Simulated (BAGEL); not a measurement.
# AlHSBr (SMILES [SH][Al][Br]) at UHF/6-31G(d) (density fitting with qzvpp-jkfit, spherical functions)

What is the energy change on altering one bond length of AlHSBr at UHF/6-31G* (density fitting with qzvpp-jkfit, spherical functions)? 

The calculation is run with BAGEL 1.2.2.

3 further runs of the same task are left out: 1 for a known fault of the program, 1 that didn't finish, 1 set aside as unsound or not needed.

## (1) The system as given

The species is AlHSBr (4 atoms), meant as a doublet with charge 0. As SMILES, `[SH][Al][Br]`. Geometry: relaxed at PBE0-D4/def2-TZVP.

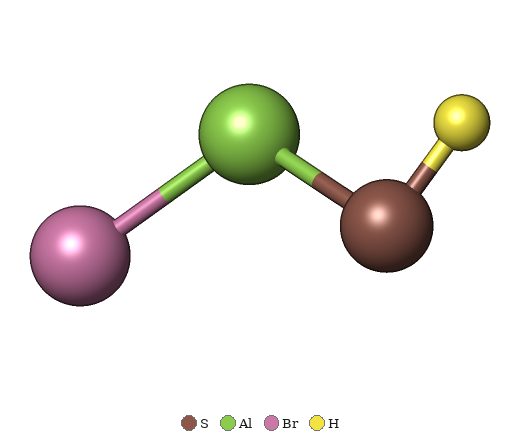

Viewed from a chosen angle; sulfur brown, aluminium green, bromine pink, hydrogen yellow.

## (2) A single-point energy at UHF/6-31G(d) (density fitting with qzvpp-jkfit, spherical functions)

The input, job.json:

```json
{ "bagel": [

{
  "title": "molecule",
  "basis": "6-31gs.json",
  "df_basis": "qzvpp-jkfit",
  "angstrom": true,
  "geometry": [
    { "atom": "S", "xyz": [    0.335000,    1.032000,   -0.766800 ] },
    { "atom": "Al", "xyz": [   -0.343200,   -0.500000,    0.648800 ] },
    { "atom": "Br", "xyz": [    0.369500,   -2.610800,    0.213000 ] },
    { "atom": "H", "xyz": [   -0.305700,    2.018500,   -0.115400 ] }
  ]
},
{ "title": "uhf", "nopen": 1 },
{ "title": "print", "file": "orbitals.molden", "orbitals": true }

]}
```

The basis set 6-31G* is read from a file made from the Basis Set Exchange's data (not shown).

On the command line:

```sh
$ BAGEL_NUM_THREADS=1 BAGEL job.json > job.out
```

The log of the run:

```text
* using 1 threads per process

  ===============================================================
  ===============================================================

  *** Geometry ***

  { "atom" : "S", "xyz" : [      0.633058,      1.950197,     -1.449042 ] },
  { "atom" : "Al", "xyz" : [     -0.648554,     -0.944863,      1.226054 ] },
  { "atom" : "Br", "xyz" : [      0.698254,     -4.933697,      0.402512 ] },
  { "atom" : "H", "xyz" : [     -0.577689,      3.814412,     -0.218074 ] },

  Number of auxiliary basis functions:      540

  Since a DF basis is specified, we compute 2- and 3-index integrals:
    o Being stored without compression. Storage requirement is 0.021 GB

  Number of basis functions:       70
  Number of electrons      :       65

    * METHOD: MOLECULE                             0.30

  *** Open-shell HF ***

  === Nuclear Repulsion ===
   247.6600993597

      * DIIS with orbital gradients will be used.

  === UHF iteration (6-31gs.json) ===
      0      -3212.12123683          0.01493802           0.16
      1      -3212.17665731          0.00714545           0.16
      2      -3212.18672922          0.00371669           0.16
      3      -3212.18888091          0.00099095           0.16
      4      -3212.18992352          0.00031670           0.16
      5      -3212.19005574          0.00011946           0.16
      6      -3212.19009214          0.00003791           0.16
      7      -3212.19009819          0.00001816           0.16
      8      -3212.19009999          0.00000877           0.16
      9      -3212.19010052          0.00000203           0.16
     10      -3212.19010054          0.00000097           0.16
     11      -3212.19010055          0.00000046           0.16
     12      -3212.19010056          0.00000019           0.16
     13      -3212.19010056          0.00000008           0.16
     14      -3212.19010056          0.00000004           0.16
     15      -3212.19010056          0.00000002           0.16
     16      -3212.19010056          0.00000001           0.16
    * SCF iteration converged.

    * S^2 (UHF) is 0.7551

    * Permanent dipole moment:
           (    0.631688,    -0.636974,    -0.735506) a.u.

    * METHOD: UHF                                  2.97

    * METHOD: PRINT                                0.01

  ===============================================================
```

It took 3.6 s on 1 thread of Arm Neoverse V1, shared host; peak memory 0.12 GiB.

## (3) The distorted shape

The input, job.json:

```json
{ "bagel" : [

{
  "title" : "molecule",
  "basis" : "6-31gs.json",
  "df_basis" : "qzvpp-jkfit",
  "angstrom" : true,
  "geometry" : [
    { "atom" : "S", "xyz" : [       0.431099,       0.884034,      -0.864504 ] },
    { "atom" : "Al", "xyz" : [      -0.247101,      -0.647966,       0.551096 ] },
    { "atom" : "Br", "xyz" : [       0.465599,      -2.758766,       0.115296 ] },
    { "atom" : "H", "xyz" : [      -0.305700,       2.018500,      -0.115400 ] }
  ]
},

{ "title" : "uhf", "nopen" : 1 },

{ "title" : "print", "file" : "orbitals.molden", "orbitals" : true }

]}
```

The basis set 6-31G* is read from a file made from the Basis Set Exchange's data (not shown).

On the command line:

```sh
$ BAGEL_NUM_THREADS=1 BAGEL job.json > job.out
```

The log of the run:

```text
* using 1 threads per process

  ===============================================================
  ===============================================================

  *** Geometry ***

  { "atom" : "S", "xyz" : [      0.814659,      1.670582,     -1.633676 ] },
  { "atom" : "Al", "xyz" : [     -0.466953,     -1.224478,      1.041421 ] },
  { "atom" : "Br", "xyz" : [      0.879855,     -5.213312,      0.217878 ] },
  { "atom" : "H", "xyz" : [     -0.577689,      3.814412,     -0.218074 ] },

  Number of auxiliary basis functions:      540

  Since a DF basis is specified, we compute 2- and 3-index integrals:
    o Being stored without compression. Storage requirement is 0.021 GB

  Number of basis functions:       70
  Number of electrons      :       65

    * METHOD: MOLECULE                             0.30

  *** Open-shell HF ***

  === Nuclear Repulsion ===
   246.6014005604

      * DIIS with orbital gradients will be used.

  === UHF iteration (6-31gs.json) ===
      0      -3212.10227790          0.01507256           0.16
      1      -3212.15847679          0.00729343           0.16
      2      -3212.16898723          0.00381715           0.16
      3      -3212.17128400          0.00099424           0.16
      4      -3212.17237610          0.00032316           0.16
      5      -3212.17251661          0.00011756           0.16
      6      -3212.17255452          0.00003806           0.16
      7      -3212.17256084          0.00001774           0.16
      8      -3212.17256253          0.00000864           0.16
      9      -3212.17256305          0.00000197           0.16
     10      -3212.17256309          0.00000096           0.16
     11      -3212.17256311          0.00000046           0.16
     12      -3212.17256311          0.00000020           0.16
     13      -3212.17256312          0.00000010           0.16
     14      -3212.17256312          0.00000006           0.16
     15      -3212.17256312          0.00000004           0.16
     16      -3212.17256312          0.00000002           0.16
     17      -3212.17256312          0.00000002           0.16
     18      -3212.17256312          0.00000001           0.16
     19      -3212.17256312          0.00000001           0.16
    * SCF iteration converged.

    * S^2 (UHF) is 0.7549

    * Permanent dipole moment:
           (    0.615782,    -0.606035,    -0.721180) a.u.

    * METHOD: UHF                                  3.40

    * METHOD: PRINT                                0.01

  ===============================================================
```

Run time: 3.9 s. Hardware: 1 thread of Arm Neoverse V1, shared host; peak memory 0.12 GiB.

## (4) Results

Level: UHF/6-31G* (density fitting with qzvpp-jkfit, spherical functions).

| quantity | value |
| --- | --- |
| first shape: total energy | -3212.19010 Eh |
| first shape: dipole moment | 2.95 D |
| first shape: ⟨S²⟩ | 0.755 |
| distorted shape: total energy | -3212.17256 Eh |
| distorted shape: dipole moment | 2.86 D |
| distorted shape: ⟨S²⟩ | 0.755 |
| energy change with the S1–H4 bond stretched from 1.345 to 1.546 Å | 0.477 eV |

**Reading.** With the S1–H4 bond stretched from 1.345 to 1.546 Å the energy rises by 0.48 eV (11.0 kcal/mol). The first shape isn't relaxed at this level, so the change isn't measured from a minimum.
